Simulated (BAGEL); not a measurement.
# UHF/def2-TZVP (density fitting with qzvpp-jkfit) run of SiH3O2 (SMILES O[SiH]O)

Aim: the electronic atomisation energy of SiH3O2 at UHF/def2-TZVP (density fitting with qzvpp-jkfit), from 4 runs. 

Program for the calculation: BAGEL 1.2.2.

13 further runs of the same task are left out: 13 set aside as unsound or not needed.

## (1) The structure to begin with

SiH3O2: 6 atoms, total charge 0, spin state doublet. As SMILES, `O[SiH]O`. The shape is that of a PBE0-D4/def2-TZVP optimisation. This is one conformer, not always the lowest.

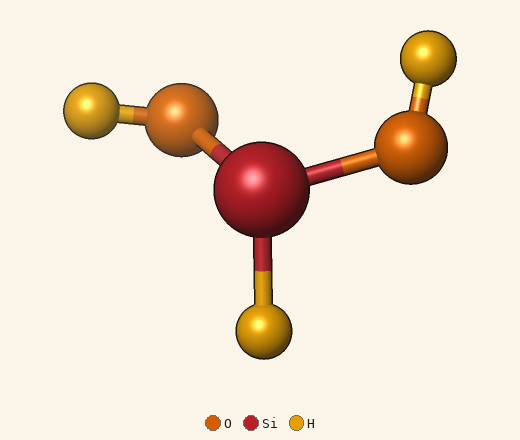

Viewed from a chosen angle; oxygen orange, silicon red, hydrogen amber.

## (2) A single-point energy at UHF/def2-TZVP (density fitting with qzvpp-jkfit)

File calc.json:

```json
{ "bagel": [

{
  "title": "molecule",
  "basis": "def2-tzvp.json",
  "df_basis": "qzvpp-jkfit",
  "angstrom": true,
  "geometry": [
    { "atom": "O", "xyz": [      -1.186200,      -0.443400,      -0.202500 ] },
    { "atom": "Si", "xyz": [       0.358900,       0.083300,      -0.457100 ] },
    { "atom": "O", "xyz": [       1.071000,       0.255000,       1.010900 ] },
    { "atom": "H", "xyz": [      -1.625300,      -0.879000,      -0.934700 ] },
    { "atom": "H", "xyz": [       0.393800,       1.459300,      -1.043800 ] },
    { "atom": "H", "xyz": [       0.987700,      -0.475200,       1.627200 ] }
  ]
},

{
  "title": "uhf",
  "nopen": 1
},

{
  "title": "print",
  "file": "orbitals.molden",
  "orbitals": true
}

]}
```

The basis set def2-TZVP is read from a file made from the Basis Set Exchange's data (not shown).

Launch:

```bash
BAGEL_NUM_THREADS=1 BAGEL calc.json > calc.out
```

What it wrote:

```text
* using 1 threads per process

  ===============================================================
  ===============================================================

  *** Geometry ***

  { "atom" : "O", "xyz" : [     -2.241593,     -0.837905,     -0.382670 ] },
  { "atom" : "Si", "xyz" : [      0.678223,      0.157414,     -0.863794 ] },
  { "atom" : "O", "xyz" : [      2.023897,      0.481880,      1.910324 ] },
  { "atom" : "H", "xyz" : [     -3.071372,     -1.661069,     -1.766327 ] },
  { "atom" : "H", "xyz" : [      0.744174,      2.757677,     -1.972496 ] },
  { "atom" : "H", "xyz" : [      1.866482,     -0.897998,      3.074962 ] },

  Number of auxiliary basis functions:      336

  Since a DF basis is specified, we compute 2- and 3-index integrals:
    o Being stored without compression. Storage requirement is 0.037 GB

  Number of basis functions:      117
  Number of electrons      :       33

    * METHOD: MOLECULE                             0.13

  *** Open-shell HF ***

  === Nuclear Repulsion ===
   111.6089976352

      * DIIS with orbital gradients will be used.

  === UHF iteration (def2-tzvp.json) ===
      0       -440.13702996          0.05845739           0.07
      1       -440.34458816          0.04311382           0.08
      2       -440.45058786          0.02978699           0.08
[... 15 lines of this table left out ...]
     18       -440.54056509          0.00000000           0.08
    * SCF iteration converged.

    * S^2 (UHF) is 0.7548

    * Permanent dipole moment:
           (    0.210129,     0.736075,     0.384048) a.u.

    * METHOD: UHF                                  1.60

    * METHOD: PRINT                                0.02

  ===============================================================
```

Run time: 1.9 s. Hardware: 1 thread of Arm Neoverse V2, shared host; peak memory 0.11 GiB.

## (3) The H atom

File hf.json:

```json
{ "bagel" : [

{
  "title" : "molecule",
  "basis" : "def2-tzvp.json",
  "df_basis" : "qzvpp-jkfit",
  "angstrom" : true,
  "geometry" : [
    { "atom" : "H", "xyz" : [    0.000000,    0.000000,    0.000000 ] }
  ]
},
{
  "title" : "uhf",
  "nopen" : 1
},
{
  "title" : "print",
  "file" : "orbitals.molden",
  "orbitals" : true
}

]}
```

The basis set def2-TZVP is read from a file made from the Basis Set Exchange's data (not shown).

Launch:

```bash
BAGEL_NUM_THREADS=1 BAGEL hf.json > hf.out
```

What it wrote:

```text
* using 1 threads per process

  ===============================================================
  ===============================================================

  *** Geometry ***

  { "atom" : "H", "xyz" : [      0.000000,      0.000000,      0.000000 ] },

  Number of auxiliary basis functions:       18

  Since a DF basis is specified, we compute 2- and 3-index integrals:
    o Being stored without compression. Storage requirement is 0.000 GB

  Number of basis functions:        6
  Number of electrons      :        1

    * METHOD: MOLECULE                             0.01

  *** Open-shell HF ***

  === Nuclear Repulsion ===
     0.0000000000

      * DIIS with orbital gradients will be used.

  === UHF iteration (def2-tzvp.json) ===
      0         -0.48638673          0.04518703           0.00
      1         -0.49778792          0.01787704           0.00
      2         -0.49950576          0.00702413           0.00
      3         -0.49980980          0.00004303           0.00
      4         -0.49980983          0.00001281           0.00
      5         -0.49980983          0.00000000           0.00
    * SCF iteration converged.

    * S^2 (UHF) is 0.7500

    * Permanent dipole moment:
           (    0.000000,    -0.000000,    -0.000000) a.u.

    * METHOD: UHF                                  0.01

    * METHOD: PRINT                                0.00

  ===============================================================
```

Run time: 0.18 s. Hardware: 1 thread of Arm Neoverse V2, shared host.

## (4) The O atom, same level

File calc.json:

```json
{ "bagel": [

{
  "title": "molecule",
  "basis": "def2-tzvp.json",
  "df_basis": "qzvpp-jkfit",
  "angstrom": true,
  "geometry": [
    { "atom": "O", "xyz": [    0.000000,    0.000000,    0.000000 ] }
  ]
},
{ "title": "uhf", "charge": 0, "nopen": 2 },
{ "title": "print", "file": "orbitals.molden", "orbitals": true }

]}
```

The basis set def2-TZVP is read from a file made from the Basis Set Exchange's data (not shown).

Run the same way, it converges to -74.81562 Eh (log not shown).

## (5) The Si atom

File job.json:

```json
{ "bagel": [

{
  "title": "molecule",
  "basis": "def2-tzvp.json",
  "df_basis": "qzvpp-jkfit",
  "angstrom": true,
  "geometry": [
    { "atom": "Si", "xyz": [    0.000000,    0.000000,    0.000000 ] }
  ]
},
{ "title": "uhf", "nopen": 2 },
{ "title": "print", "file": "orbitals.molden", "orbitals": true }

]}
```

The basis set def2-TZVP is read from a file made from the Basis Set Exchange's data (not shown).

Run the same way, it converges to -288.85080 Eh (log not shown).

## (6) Results

Level: UHF/def2-TZVP (density fitting with qzvpp-jkfit).

```
                     quantity          value
       molecule: total energy  -440.54057 Eh
      molecule: dipole moment         2.18 D
               molecule: ⟨S²⟩          0.755
         H atom: total energy    -0.49981 Eh
        H atom: dipole moment         0.00 D
                 H atom: ⟨S²⟩          0.750
         O atom: total energy   -74.81562 Eh
        O atom: dipole moment         0.00 D
                 O atom: ⟨S²⟩          2.008
        Si atom: total energy  -288.85080 Eh
       Si atom: dipole moment         0.00 D
                Si atom: ⟨S²⟩          2.015
electronic atomisation energy      15.214 eV
```

**Reading.** Taking the molecule apart into free atoms costs 15.21 eV (351 kcal/mol), before zero-point energy and without spin-orbit coupling. Hartree–Fock lacks the correlation of the bonding pairs, which as a rule makes this value much too low; in minimal bases other errors can mask that.
